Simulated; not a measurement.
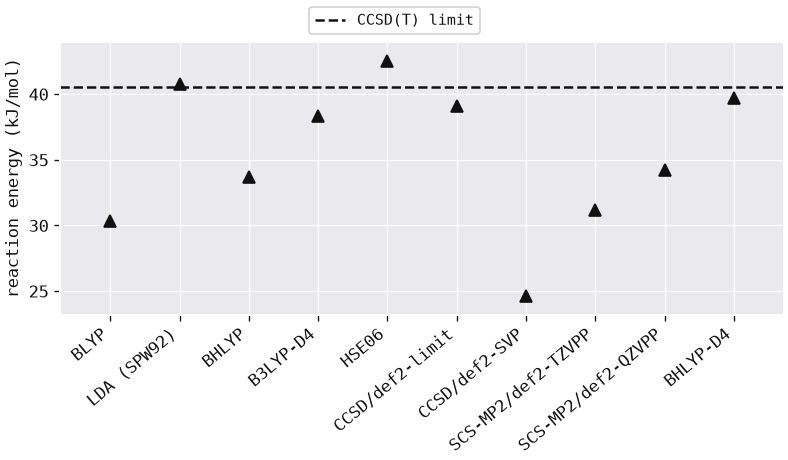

Electronic reaction energy of CH₄BrGaOS (C[O][Ga]([SH])[Br]) + H₂O (O) → CH₄BrGaO₂ (C[O][Ga]([OH])[Br]) + H₂S (S) (SMILES in brackets) at several levels (functionals in def2-TZVPP unless a basis is named), isolated molecules at PBE0-D4 triple-zeta geometries, minima by their frequencies, no zero-point or thermal terms. The line is frozen-core CCSD(T) at the basis limit (MP2 extrapolated from triple and quadruple zeta, plus CCSD(T) less MP2 in a smaller set). No dispersion term is added to BLYP, BHLYP and HSE06. The distance of CCSD/def2-SVP, SCS-MP2/def2-TZVPP and SCS-MP2/def2-QZVPP to the limit includes basis error. The limit lies 6.6 kJ/mol from CCSD(T)/def2-TZVPP, so the line itself is uncertain by a part of that.

Question: What range do the values span, the line included?

Answer: From 24.6 kJ/mol (CCSD/def2-SVP) to 42.6 kJ/mol (HSE06).

Question: Give the values.

Answer:
```csv
level,kJ/mol,less CCSD(T) limit
BLYP,30.4,−10.2
LDA (SPW92),40.8,0.3
BHLYP,33.7,−6.8
B3LYP-D4,38.3,−2.2
HSE06,42.6,2.0
CCSD/def2-limit,39.1,−1.4
CCSD/def2-SVP,24.6,−15.9
SCS-MP2/def2-TZVPP,31.2,−9.3
SCS-MP2/def2-QZVPP,34.2,−6.3
BHLYP-D4,39.7,−0.8
CCSD(T) limit,40.5,0.0
```

Caveats: no scalar relativity up to krypton; outer-core shells are correlated without core-valence functions, which makes the correlated values less sure; one conformer of each flexible molecule.
